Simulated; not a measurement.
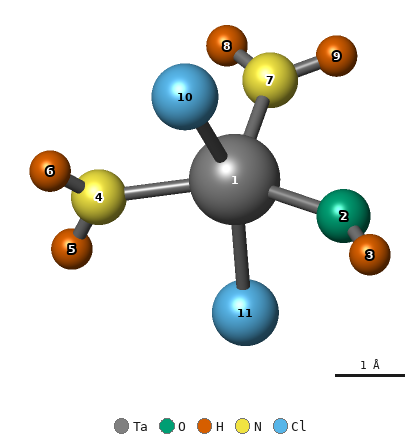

**Figure 1.** The input geometry (ball-and-stick view, seen at a tilt; atoms are numbered from 1 in the order of the input). Sticks mark near contacts. Bond lengths as drawn: Cl–Ta 2.39 Å, H–N 1.02 to 1.03 Å, H–O 0.97 Å, N–Ta 1.95 to 2.00 Å and O–Ta 1.91 Å.

**Molecular dynamics, with input and output: TaN$_{2}$H$_{5}$Cl$_{2}$O (part 1 of 5)**

The run: molecular dynamics of TaN$_{2}$H$_{5}$Cl$_{2}$O. Method and program: RKS PBE-D4/def2-SVP.

One setting was made poor on purpose. It belongs to a series of runs on one base structure; here: dynamics from the start. Figures and captions count atoms from 1; the log counts them from 0 in places.

## Output
```
Engine: dft, x86_64-unknown-linux-gnu
Functional definition: PBE
  parameter kappa = 0.804
  parameter beta = 0.06672455060314922
  exchange = pbe_x(kappa = kappa, mu = beta*pi^2/3)
  correlation = pbe_c(beta = beta)
1471 factors; their error is unknown
mean field evaluation 1: about -31664.1945 eV, gradient 1.0e2 eV
mean field evaluation 2: about -31472.4862 eV, gradient 2.8e2 eV
mean field evaluation 4: about -31683.2619 eV, gradient 3.3e1 eV
mean field evaluation 8: about -31685.8515 eV, gradient 5.2e-1 eV
mean field evaluation 16: about -31685.7732 eV, gradient 1.9e-3 eV
mean field -31685.77322916 eV, -1164.4306887830 hartree, gradient 5.7e-5 eV, S^2 0.000000; 0 other end points of the search recorded, 0 dependent functions left out
the calculation of the forces begins
reference -31685.77329546 eV, -1164.4306912197 hartree; 37, 37 occupied and 98, 98 virtual orbitals, 1471 factors
md step     0: t =     0.00 fs  T =   909.1 K  F+E_penalty+E_count = -31686.06424741 eV  E_kin = 1.292600 eV  (32 SCF iters)
these checks for a lower state are left out or cut short: starts, cluster_reference, orbital_swaps, neighbouring_geometries, increment
1471 factors; their error is unknown
mean field -31685.76096421 eV, -1164.4302380545 hartree, gradient 1.4e-5 eV, S^2 0.000000; 0 other end points of the search recorded, 0 dependent functions left out
the calculation of the forces begins
reference -31685.76103049 eV, -1164.4302404905 hartree; 37, 37 occupied and 98, 98 virtual orbitals, 1471 factors
md step     1: t =     0.50 fs  T =   861.4 K  F+E_penalty+E_count = -31686.05177435 eV  E_kin = 1.224835 eV  (34 SCF iters, 3 dispersion substeps)
[... from here on the SCF iterations and repeated set-up lines of each step are left out, up to the last step ...]
md step     2: t =     1.00 fs  T =  1102.8 K  F+E_penalty+E_count = -31686.03769677 eV  E_kin = 1.568024 eV  (33 SCF iters, 3 dispersion substeps)
md step     3: t =     1.50 fs  T =   993.0 K  F+E_penalty+E_count = -31685.99137892 eV  E_kin = 1.411900 eV  (34 SCF iters, 3 dispersion substeps)
md step     4: t =     2.00 fs  T =  1082.1 K  F+E_penalty+E_count = -31685.91002269 eV  E_kin = 1.538547 eV  (33 SCF iters, 3 dispersion substeps)
md step     5: t =     2.50 fs  T =   815.1 K  F+E_penalty+E_count = -31685.86448242 eV  E_kin = 1.158938 eV  (34 SCF iters, 3 dispersion substeps)
md step     6: t =     3.00 fs  T =   744.5 K  F+E_penalty+E_count = -31685.82503672 eV  E_kin = 1.058618 eV  (34 SCF iters, 3 dispersion substeps)
md step     7: t =     3.50 fs  T =   924.1 K  F+E_penalty+E_count = -31685.78040885 eV  E_kin = 1.313974 eV  (33 SCF iters, 3 dispersion substeps)
md step     8: t =     4.00 fs  T =   850.1 K  F+E_penalty+E_count = -31685.76008838 eV  E_kin = 1.208726 eV  (34 SCF iters, 3 dispersion substeps)
md step     9: t =     4.50 fs  T =  1064.1 K  F+E_penalty+E_count = -31685.74887670 eV  E_kin = 1.513061 eV  (33 SCF iters, 3 dispersion substeps)
md step    10: t =     5.00 fs  T =   904.9 K  F+E_penalty+E_count = -31685.72153036 eV  E_kin = 1.286709 eV  (33 SCF iters, 3 dispersion substeps)
md step    11: t =     5.50 fs  T =   956.2 K  F+E_penalty+E_count = -31685.75086815 eV  E_kin = 1.359555 eV  (33 SCF iters, 3 dispersion substeps)
md step    12: t =     6.00 fs  T =   881.9 K  F+E_penalty+E_count = -31685.79453687 eV  E_kin = 1.253913 eV  (33 SCF iters, 3 dispersion substeps)
md step    13: t =     6.50 fs  T =  1205.9 K  F+E_penalty+E_count = -31685.82160709 eV  E_kin = 1.714578 eV  (33 SCF iters, 3 dispersion substeps)
md step    14: t =     7.00 fs  T =  1440.1 K  F+E_penalty+E_count = -31685.84362328 eV  E_kin = 2.047677 eV  (33 SCF iters, 3 dispersion substeps)
md step    15: t =     7.50 fs  T =  1574.5 K  F+E_penalty+E_count = -31685.87306462 eV  E_kin = 2.238666 eV  (34 SCF iters, 3 dispersion substeps)
md step    16: t =     8.00 fs  T =  1137.7 K  F+E_penalty+E_count = -31685.86049142 eV  E_kin = 1.617653 eV  (33 SCF iters, 3 dispersion substeps)
md step    17: t =     8.50 fs  T =   836.6 K  F+E_penalty+E_count = -31685.81327764 eV  E_kin = 1.189520 eV  (33 SCF iters, 3 dispersion substeps)
md step    18: t =     9.00 fs  T =   697.9 K  F+E_penalty+E_count = -31685.78713660 eV  E_kin = 0.992341 eV  (33 SCF iters, 3 dispersion substeps)
md step    19: t =     9.50 fs  T =   782.7 K  F+E_penalty+E_count = -31685.82006470 eV  E_kin = 1.112896 eV  (33 SCF iters, 3 dispersion substeps)
md step    20: t =    10.00 fs  T =  1121.7 K  F+E_penalty+E_count = -31685.83251574 eV  E_kin = 1.594835 eV  (33 SCF iters, 3 dispersion substeps)
md step    21: t =    10.50 fs  T =  1245.7 K  F+E_penalty+E_count = -31685.78210269 eV  E_kin = 1.771172 eV  (33 SCF iters, 3 dispersion substeps)
md step    22: t =    11.00 fs  T =  1480.0 K  F+E_penalty+E_count = -31685.71978107 eV  E_kin = 2.104356 eV  (33 SCF iters, 3 dispersion substeps)
md step    23: t =    11.50 fs  T =   723.4 K  F+E_penalty+E_count = -31685.69079820 eV  E_kin = 1.028620 eV  (32 SCF iters, 3 dispersion substeps)
md step    24: t =    12.00 fs  T =  1050.6 K  F+E_penalty+E_count = -31685.67093071 eV  E_kin = 1.493790 eV  (33 SCF iters, 3 dispersion substeps)
md step    25: t =    12.50 fs  T =  1158.8 K  F+E_penalty+E_count = -31685.63586170 eV  E_kin = 1.647709 eV  (32 SCF iters, 3 dispersion substeps)
md step    26: t =    13.00 fs  T =   688.1 K  F+E_penalty+E_count = -31685.62099879 eV  E_kin = 0.978382 eV  (33 SCF iters, 3 dispersion substeps)
md step    27: t =    13.50 fs  T =   489.5 K  F+E_penalty+E_count = -31685.65355986 eV  E_kin = 0.696002 eV  (34 SCF iters, 3 dispersion substeps)
md step    28: t =    14.00 fs  T =  1129.2 K  F+E_penalty+E_count = -31685.69042561 eV  E_kin = 1.605513 eV  (33 SCF iters, 3 dispersion substeps)
md step    29: t =    14.50 fs  T =   946.3 K  F+E_penalty+E_count = -31685.64214711 eV  E_kin = 1.345517 eV  (34 SCF iters, 3 dispersion substeps)
md step    30: t =    15.00 fs  T =   923.3 K  F+E_penalty+E_count = -31685.58760329 eV  E_kin = 1.312847 eV  (34 SCF iters, 3 dispersion substeps)
md step    31: t =    15.50 fs  T =  1000.0 K  F+E_penalty+E_count = -31685.57082874 eV  E_kin = 1.421895 eV  (32 SCF iters, 3 dispersion substeps)
md step    32: t =    16.00 fs  T =  1049.6 K  F+E_penalty+E_count = -31685.59151444 eV  E_kin = 1.492446 eV  (34 SCF iters, 3 dispersion substeps)
md step    33: t =    16.50 fs  T =   922.7 K  F+E_penalty+E_count = -31685.62503050 eV  E_kin = 1.311969 eV  (34 SCF iters, 3 dispersion substeps)
md step    34: t =    17.00 fs  T =  1036.8 K  F+E_penalty+E_count = -31685.59400239 eV  E_kin = 1.474242 eV  (32 SCF iters, 3 dispersion substeps)
md step    35: t =    17.50 fs  T =  1028.0 K  F+E_penalty+E_count = -31685.52942031 eV  E_kin = 1.461678 eV  (32 SCF iters, 3 dispersion substeps)
md step    36: t =    18.00 fs  T =  1026.6 K  F+E_penalty+E_count = -31685.47004844 eV  E_kin = 1.459658 eV  (34 SCF iters, 3 dispersion substeps)
md step    37: t =    18.50 fs  T =   773.1 K  F+E_penalty+E_count = -31685.44471233 eV  E_kin = 1.099172 eV  (34 SCF iters, 3 dispersion substeps)
md step    38: t =    19.00 fs  T =  1220.0 K  F+E_penalty+E_count = -31685.43389954 eV  E_kin = 1.734664 eV  (32 SCF iters, 3 dispersion substeps)
md step    39: t =    19.50 fs  T =   826.2 K  F+E_penalty+E_count = -31685.39238774 eV  E_kin = 1.174797 eV  (34 SCF iters, 3 dispersion substeps)
md step    40: t =    20.00 fs  T =   614.9 K  F+E_penalty+E_count = -31685.32051221 eV  E_kin = 0.874231 eV  (33 SCF iters, 3 dispersion substeps)
md step    41: t =    20.50 fs  T =  1094.0 K  F+E_penalty+E_count = -31685.26295009 eV  E_kin = 1.555538 eV  (32 SCF iters, 3 dispersion substeps)
md step    42: t =    21.00 fs  T =   780.9 K  F+E_penalty+E_count = -31685.19271565 eV  E_kin = 1.110352 eV  (32 SCF iters, 3 dispersion substeps)
md step    43: t =    21.50 fs  T =   684.0 K  F+E_penalty+E_count = -31685.22542293 eV  E_kin = 0.972489 eV  (33 SCF iters, 3 dispersion substeps)
md step    44: t =    22.00 fs  T =   761.9 K  F+E_penalty+E_count = -31685.27064180 eV  E_kin = 1.083294 eV  (33 SCF iters, 3 dispersion substeps)
md step    45: t =    22.50 fs  T =   848.2 K  F+E_penalty+E_count = -31685.28917350 eV  E_kin = 1.205973 eV  (33 SCF iters, 3 dispersion substeps)
md step    46: t =    23.00 fs  T =  1111.7 K  F+E_penalty+E_count = -31685.41381774 eV  E_kin = 1.580720 eV  (33 SCF iters, 3 dispersion substeps)
md step    47: t =    23.50 fs  T =   866.6 K  F+E_penalty+E_count = -31685.54818030 eV  E_kin = 1.232198 eV  (34 SCF iters, 3 dispersion substeps)
md step    48: t =    24.00 fs  T =   788.8 K  F+E_penalty+E_count = -31685.57632217 eV  E_kin = 1.121497 eV  (33 SCF iters, 3 dispersion substeps)
md step    49: t =    24.50 fs  T =   903.5 K  F+E_penalty+E_count = -31685.54972354 eV  E_kin = 1.284674 eV  (33 SCF iters, 3 dispersion substeps)
md step    50: t =    25.00 fs  T =   968.6 K  F+E_penalty+E_count = -31685.55598107 eV  E_kin = 1.377171 eV  (32 SCF iters, 3 dispersion substeps)
md step    51: t =    25.50 fs  T =  1207.3 K  F+E_penalty+E_count = -31685.59061536 eV  E_kin = 1.716549 eV  (33 SCF iters, 3 dispersion substeps)
md step    52: t =    26.00 fs  T =  1260.2 K  F+E_penalty+E_count = -31685.60687089 eV  E_kin = 1.791891 eV  (34 SCF iters, 3 dispersion substeps)
md step    53: t =    26.50 fs  T =   994.9 K  F+E_penalty+E_count = -31685.62210017 eV  E_kin = 1.414545 eV  (32 SCF iters, 3 dispersion substeps)
md step    54: t =    27.00 fs  T =   816.6 K  F+E_penalty+E_count = -31685.65788222 eV  E_kin = 1.161158 eV  (33 SCF iters, 3 dispersion substeps)
md step    55: t =    27.50 fs  T =   738.4 K  F+E_penalty+E_count = -31685.68843754 eV  E_kin = 1.049837 eV  (33 SCF iters, 3 dispersion substeps)
md step    56: t =    28.00 fs  T =  1033.0 K  F+E_penalty+E_count = -31685.68487896 eV  E_kin = 1.468846 eV  (33 SCF iters, 3 dispersion substeps)
md step    57: t =    28.50 fs  T =   898.1 K  F+E_penalty+E_count = -31685.66462494 eV  E_kin = 1.276921 eV  (34 SCF iters, 3 dispersion substeps)
md step    58: t =    29.00 fs  T =   761.0 K  F+E_penalty+E_count = -31685.64575937 eV  E_kin = 1.081965 eV  (32 SCF iters, 3 dispersion substeps)
md step    59: t =    29.50 fs  T =   772.6 K  F+E_penalty+E_count = -31685.62970090 eV  E_kin = 1.098560 eV  (33 SCF iters, 3 dispersion substeps)
md step    60: t =    30.00 fs  T =  1291.5 K  F+E_penalty+E_count = -31685.64680412 eV  E_kin = 1.836347 eV  (34 SCF iters, 3 dispersion substeps)
md step    61: t =    30.50 fs  T =  1272.5 K  F+E_penalty+E_count = -31685.69473250 eV  E_kin = 1.809377 eV  (32 SCF iters, 3 dispersion substeps)
md step    62: t =    31.00 fs  T =   688.7 K  F+E_penalty+E_count = -31685.72125276 eV  E_kin = 0.979178 eV  (33 SCF iters, 3 dispersion substeps)
md step    63: t =    31.50 fs  T =   894.4 K  F+E_penalty+E_count = -31685.69829106 eV  E_kin = 1.271667 eV  (33 SCF iters, 3 dispersion substeps)
md step    64: t =    32.00 fs  T =   681.6 K  F+E_penalty+E_count = -31685.68361311 eV  E_kin = 0.969173 eV  (34 SCF iters, 3 dispersion substeps)
md step    65: t =    32.50 fs  T =   807.7 K  F+E_penalty+E_count = -31685.70491477 eV  E_kin = 1.148447 eV  (34 SCF iters, 3 dispersion substeps)
md step    66: t =    33.00 fs  T =  1161.3 K  F+E_penalty+E_count = -31685.71333778 eV  E_kin = 1.651210 eV  (35 SCF iters, 3 dispersion substeps)
md step    67: t =    33.50 fs  T =   665.2 K  F+E_penalty+E_count = -31685.72953603 eV  E_kin = 0.945889 eV  (34 SCF iters, 3 dispersion substeps)
md step    68: t =    34.00 fs  T =   761.8 K  F+E_penalty+E_count = -31685.73403169 eV  E_kin = 1.083122 eV  (34 SCF iters, 3 dispersion substeps)
md step    69: t =    34.50 fs  T =   849.3 K  F+E_penalty+E_count = -31685.66726876 eV  E_kin = 1.207607 eV  (34 SCF iters, 3 dispersion substeps)
md step    70: t =    35.00 fs  T =  1052.0 K  F+E_penalty+E_count = -31685.57598008 eV  E_kin = 1.495843 eV  (33 SCF iters, 3 dispersion substeps)
md step    71: t =    35.50 fs  T =  1107.0 K  F+E_penalty+E_count = -31685.53656846 eV  E_kin = 1.574042 eV  (34 SCF iters, 3 dispersion substeps)
md step    72: t =    36.00 fs  T =  1175.3 K  F+E_penalty+E_count = -31685.53563700 eV  E_kin = 1.671092 eV  (32 SCF iters, 3 dispersion substeps)
md step    73: t =    36.50 fs  T =   922.4 K  F+E_penalty+E_count = -31685.53579547 eV  E_kin = 1.311590 eV  (34 SCF iters, 3 dispersion substeps)
md step    74: t =    37.00 fs  T =   550.8 K  F+E_penalty+E_count = -31685.54197548 eV  E_kin = 0.783175 eV  (33 SCF iters, 3 dispersion substeps)
md step    75: t =    37.50 fs  T =   646.0 K  F+E_penalty+E_count = -31685.57659054 eV  E_kin = 0.918559 eV  (33 SCF iters, 3 dispersion substeps)
md step    76: t =    38.00 fs  T =   877.5 K  F+E_penalty+E_count = -31685.59736376 eV  E_kin = 1.247623 eV  (33 SCF iters, 3 dispersion substeps)
md step    77: t =    38.50 fs  T =   606.0 K  F+E_penalty+E_count = -31685.54193274 eV  E_kin = 0.861713 eV  (34 SCF iters, 3 dispersion substeps)
md step    78: t =    39.00 fs  T =   781.7 K  F+E_penalty+E_count = -31685.44889654 eV  E_kin = 1.111533 eV  (33 SCF iters, 3 dispersion substeps)
md step    79: t =    39.50 fs  T =   704.7 K  F+E_penalty+E_count = -31685.44311444 eV  E_kin = 1.001988 eV  (34 SCF iters, 3 dispersion substeps)
md step    80: t =    40.00 fs  T =  1004.1 K  F+E_penalty+E_count = -31685.47422692 eV  E_kin = 1.427700 eV  (33 SCF iters, 3 dispersion substeps)
md step    81: t =    40.50 fs  T =  1109.5 K  F+E_penalty+E_count = -31685.54155284 eV  E_kin = 1.577486 eV  (34 SCF iters, 3 dispersion substeps)
md step    82: t =    41.00 fs  T =  1154.2 K  F+E_penalty+E_count = -31685.59223656 eV  E_kin = 1.641054 eV  (33 SCF iters, 3 dispersion substeps)
md step    83: t =    41.50 fs  T =  1081.8 K  F+E_penalty+E_count = -31685.60075938 eV  E_kin = 1.538164 eV  (33 SCF iters, 3 dispersion substeps)
md step    84: t =    42.00 fs  T =  1123.2 K  F+E_penalty+E_count = -31685.58456111 eV  E_kin = 1.596965 eV  (34 SCF iters, 3 dispersion substeps)
md step    85: t =    42.50 fs  T =   856.1 K  F+E_penalty+E_count = -31685.59051693 eV  E_kin = 1.217185 eV  (33 SCF iters, 3 dispersion substeps)
md step    86: t =    43.00 fs  T =  1055.6 K  F+E_penalty+E_count = -31685.67489265 eV  E_kin = 1.500883 eV  (33 SCF iters, 3 dispersion substeps)
md step    87: t =    43.50 fs  T =  1277.6 K  F+E_penalty+E_count = -31685.75067293 eV  E_kin = 1.816624 eV  (33 SCF iters, 3 dispersion substeps)
md step    88: t =    44.00 fs  T =  1212.5 K  F+E_penalty+E_count = -31685.73396792 eV  E_kin = 1.723943 eV  (32 SCF iters, 3 dispersion substeps)
md step    89: t =    44.50 fs  T =  1104.9 K  F+E_penalty+E_count = -31685.62711998 eV  E_kin = 1.571001 eV  (33 SCF iters, 3 dispersion substeps)
md step    90: t =    45.00 fs  T =  1206.8 K  F+E_penalty+E_count = -31685.59377593 eV  E_kin = 1.715908 eV  (34 SCF iters, 3 dispersion substeps)
md step    91: t =    45.50 fs  T =  1116.0 K  F+E_penalty+E_count = -31685.63602551 eV  E_kin = 1.586730 eV  (34 SCF iters, 3 dispersion substeps)
md step    92: t =    46.00 fs  T =  1303.4 K  F+E_penalty+E_count = -31685.67989567 eV  E_kin = 1.853313 eV  (33 SCF iters, 3 dispersion substeps)
md step    93: t =    46.50 fs  T =  1647.0 K  F+E_penalty+E_count = -31685.68432762 eV  E_kin = 2.341817 eV  (33 SCF iters, 3 dispersion substeps)
md step    94: t =    47.00 fs  T =  1479.3 K  F+E_penalty+E_count = -31685.69330683 eV  E_kin = 2.103356 eV  (32 SCF iters, 3 dispersion substeps)
md step    95: t =    47.50 fs  T =  1041.2 K  F+E_penalty+E_count = -31685.69820705 eV  E_kin = 1.480418 eV  (33 SCF iters, 3 dispersion substeps)
md step    96: t =    48.00 fs  T =  1066.8 K  F+E_penalty+E_count = -31685.68230213 eV  E_kin = 1.516785 eV  (33 SCF iters, 3 dispersion substeps)
md step    97: t =    48.50 fs  T =  1017.3 K  F+E_penalty+E_count = -31685.63977868 eV  E_kin = 1.446483 eV  (33 SCF iters, 3 dispersion substeps)
md step    98: t =    49.00 fs  T =   935.8 K  F+E_penalty+E_count = -31685.59709559 eV  E_kin = 1.330627 eV  (33 SCF iters, 3 dispersion substeps)
md step    99: t =    49.50 fs  T =  1269.7 K  F+E_penalty+E_count = -31685.55558859 eV  E_kin = 1.805324 eV  (33 SCF iters, 3 dispersion substeps)
md step   100: t =    50.00 fs  T =   900.4 K  F+E_penalty+E_count = -31685.51442675 eV  E_kin = 1.280191 eV  (33 SCF iters, 3 dispersion substeps)
md step   101: t =    50.50 fs  T =   918.7 K  F+E_penalty+E_count = -31685.49905963 eV  E_kin = 1.306224 eV  (35 SCF iters, 3 dispersion substeps)
md step   102: t =    51.00 fs  T =   861.0 K  F+E_penalty+E_count = -31685.48426028 eV  E_kin = 1.224237 eV  (33 SCF iters, 3 dispersion substeps)
md step   103: t =    51.50 fs  T =   711.0 K  F+E_penalty+E_count = -31685.48728210 eV  E_kin = 1.010877 eV  (33 SCF iters, 3 dispersion substeps)
md step   104: t =    52.00 fs  T =  1060.3 K  F+E_penalty+E_count = -31685.48985503 eV  E_kin = 1.507583 eV  (33 SCF iters, 3 dispersion substeps)
md step   105: t =    52.50 fs  T =   741.1 K  F+E_penalty+E_count = -31685.50795857 eV  E_kin = 1.053722 eV  (33 SCF iters, 3 dispersion substeps)
md step   106: t =    53.00 fs  T =   886.3 K  F+E_penalty+E_count = -31685.50254881 eV  E_kin = 1.260214 eV  (33 SCF iters, 3 dispersion substeps)
md step   107: t =    53.50 fs  T =  1256.2 K  F+E_penalty+E_count = -31685.45067139 eV  E_kin = 1.786172 eV  (33 SCF iters, 3 dispersion substeps)
md step   108: t =    54.00 fs  T =  1046.5 K  F+E_penalty+E_count = -31685.34381080 eV  E_kin = 1.488008 eV  (33 SCF iters, 3 dispersion substeps)
md step   109: t =    54.50 fs  T =  1521.9 K  F+E_penalty+E_count = -31685.30449049 eV  E_kin = 2.163956 eV  (33 SCF iters, 3 dispersion substeps)
md step   110: t =    55.00 fs  T =  1465.1 K  F+E_penalty+E_count = -31685.34513788 eV  E_kin = 2.083115 eV  (33 SCF iters, 3 dispersion substeps)
md step   111: t =    55.50 fs  T =  1092.3 K  F+E_penalty+E_count = -31685.42318724 eV  E_kin = 1.553111 eV  (33 SCF iters, 3 dispersion substeps)
md step   112: t =    56.00 fs  T =   972.2 K  F+E_penalty+E_count = -31685.49635773 eV  E_kin = 1.382398 eV  (33 SCF iters, 3 dispersion substeps)
md step   113: t =    56.50 fs  T =   998.0 K  F+E_penalty+E_count = -31685.53309757 eV  E_kin = 1.418981 eV  (33 SCF iters, 3 dispersion substeps)
md step   114: t =    57.00 fs  T =  1632.8 K  F+E_penalty+E_count = -31685.53895508 eV  E_kin = 2.321667 eV  (33 SCF iters, 3 dispersion substeps)
md step   115: t =    57.50 fs  T =   906.2 K  F+E_penalty+E_count = -31685.52133296 eV  E_kin = 1.288439 eV  (32 SCF iters, 3 dispersion substeps)
```

Run time: the PBE-D4/def2-SVP dynamics run behind this (11 atoms in its input) took 6.4 min on 4 threads of Intel Xeon Platinum 8259CL (Skylake/Cascade Lake), with a peak memory of 0.25 GiB. Launch command: `dft run input.yaml --threads 4 --pin off --max-ram 5120MiB --backend cpu --events-out ev --progress --plain --runs-dir out`. The host was shared, so the time is rough. The program was a development build.
